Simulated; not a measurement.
# F2H2Si···CH4: what the fields show

```yaml
atoms:
  - { symbol: Si, position_ang: [-0.9603, -0.7043, -1.3907] }
  - { symbol: C, position_ang: [0.9657, 0.7574, 1.4047] }
  - { symbol: F, position_ang: [-1.8143, -1.2609, -2.6061] }
  - { symbol: F, position_ang: [-0.2976, -1.9454, -0.6578] }
  - { symbol: H, position_ang: [-1.8748, -0.0335, -0.4491] }
  - { symbol: H, position_ang: [1.3518, 1.2381, 0.5057] }
  - { symbol: H, position_ang: [0.1116, 0.1523, -1.9298] }
  - { symbol: H, position_ang: [-0.0640, 1.0714, 1.5762] }
  - { symbol: H, position_ang: [1.0055, -0.3258, 1.2890] }
  - { symbol: H, position_ang: [1.5765, 1.0508, 2.2580] }
```

The product side of a reaction path; geometry: PBE0-D4/def2-TZVP.

All numbers below come from an electronic-structure code, RKS PBE0-D4/def2-TZVPP.

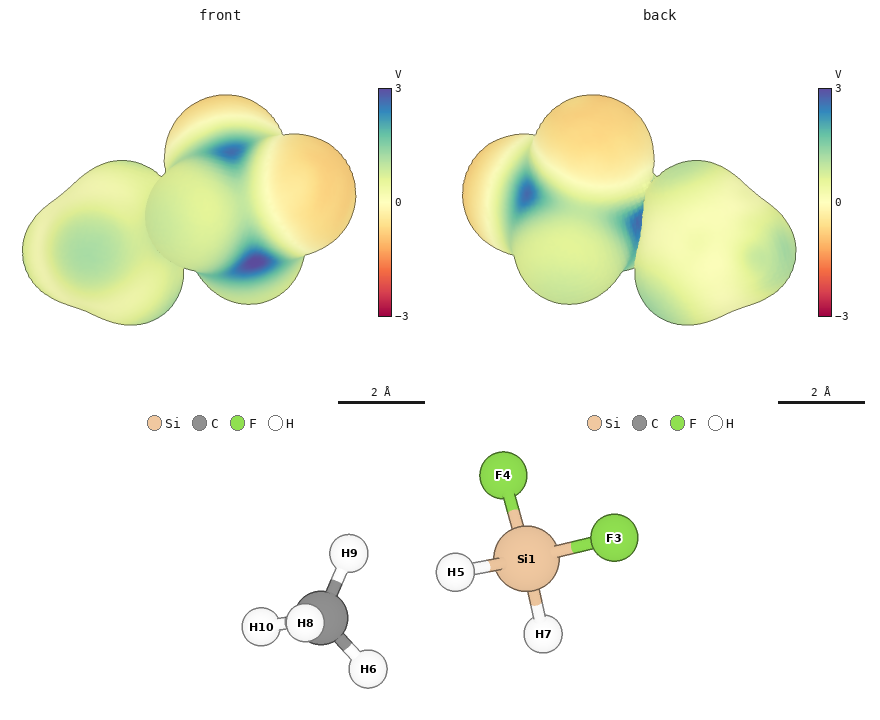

Figure 1. The electrostatic potential painted on the density surface at 0.004 e/bohr³, seen from the front and from behind; the colour scale runs from red (negative) to blue (positive). The bare structure is drawn below in the same view.

### Which sites attract a positive test charge, and which a negative one?

A positive charge is drawn to the negative regions and a negative charge to the positive ones. The most negative region (about −0.8 V, or −18 kcal/mol for a unit charge) lies over F3 and F4, the most positive (about +2.7 V, or +62 kcal/mol for a unit charge) over Si1.

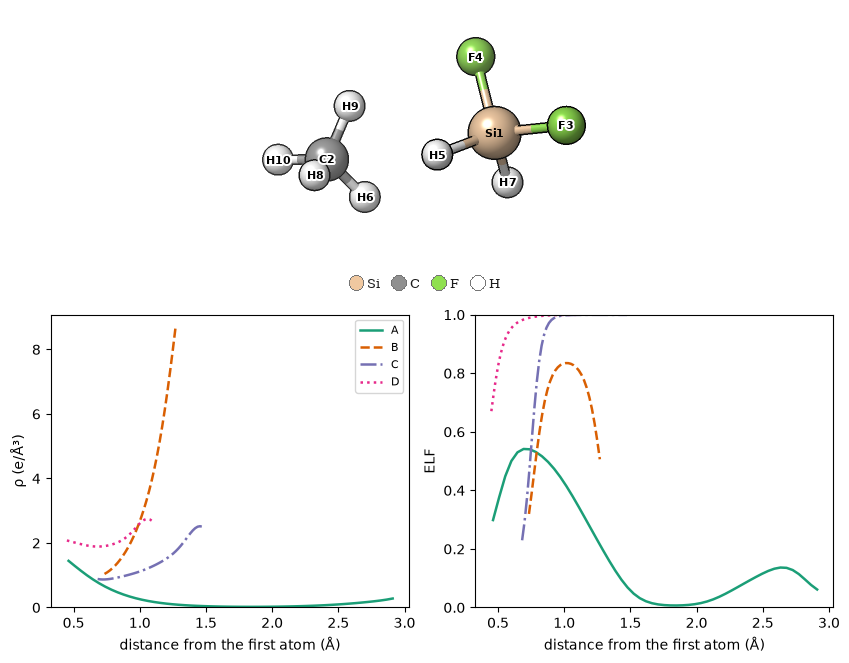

Figure 2. Electron density and ELF along straight lines between neighbouring atoms. The curves leave out the atomic cores. The structure is drawn too.

### Which curve belongs to which contact (C–H, C–Si, Si–F and Si–H)? The first atom named is at distance zero.

Curve A: C2···Si1 (3.70 Å): the density falls to about 0.02 e/Å³ on the way; the ELF dips to about 0 between them: a weak contact between the two molecules. Curve B: Si–F (1.59 Å): ρ is about 1.2 e/Å³ halfway; the ELF peaks at about 0.85 in the valence shell of F, 0.6 Å from its nucleus, and is about 0.55 at the midpoint. Curve C: Si–H (1.47 Å): the density is about 0.87 e/Å³ at the midpoint; the ELF climbs to about 1 towards the hydrogen, as it does in any bond to H. Curve D: C–H (1.09 Å): ρ is about 2 e/Å³ halfway; the ELF climbs to about 1 towards the hydrogen (an ordinary covalent bond to hydrogen).

Run time: the PBE0-D4/def2-TZVPP run behind this (10 atoms in its input) took 1.8 s on 4 threads of Arm Neoverse V1. Launch command: `dft run in.yaml --threads 4 --pin off --events-out ev --progress --plain --max-ram 9574MiB`. The host was shared, so the time is rough. The program was a development build.
